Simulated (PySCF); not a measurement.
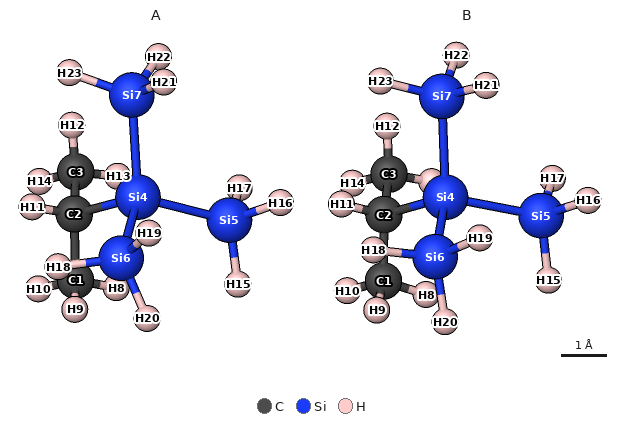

Two geometries of C$_{3}$H$_{16}$Si$_{4}$, drawn at one scale. One is the start of a relaxation, the other its converged end. The picture is a ball-and-stick view, seen from a free direction.

These are results of PySCF, PBE0-D3(BJ)/def2-SVP geometry optimisation, gas phase, not measurements. 

Which geometry has the lower energy?

Structure B is the relaxed one. The start comes from GFN2-xTB. Its atoms were then displaced at random by about 0.01 Å. Over 11 geometry steps the energy falls by 28.0 kJ/mol. The atom that moves furthest after the best rigid fit is H19 (0.49 Å). By element the largest moves are H 0.49 Å, C 0.16 Å, Si 0.14 Å. Near-neighbour distances that change, for instance: Si7–H22 1.447 → 1.497 Å, Si6–H18 1.457 → 1.498 Å, C1–H10 1.065 → 1.103 Å, C1–C2 1.555 → 1.527 Å. Among the angles between lasting bonds that change: C2–Si4–Si6 106.1° → 111.2°, C2–Si4–Si7 107.3° → 111.0°, Si5–Si4–Si6 111.3° → 107.6°.

Timing: the PBE0-D3(BJ)/def2-SVP geometry optimisation behind this (23 atoms in its input) took 7.6 min of wall time on one thread of Arm Neoverse N1, with a peak memory of 0.9 GiB. The host was shared with other jobs.
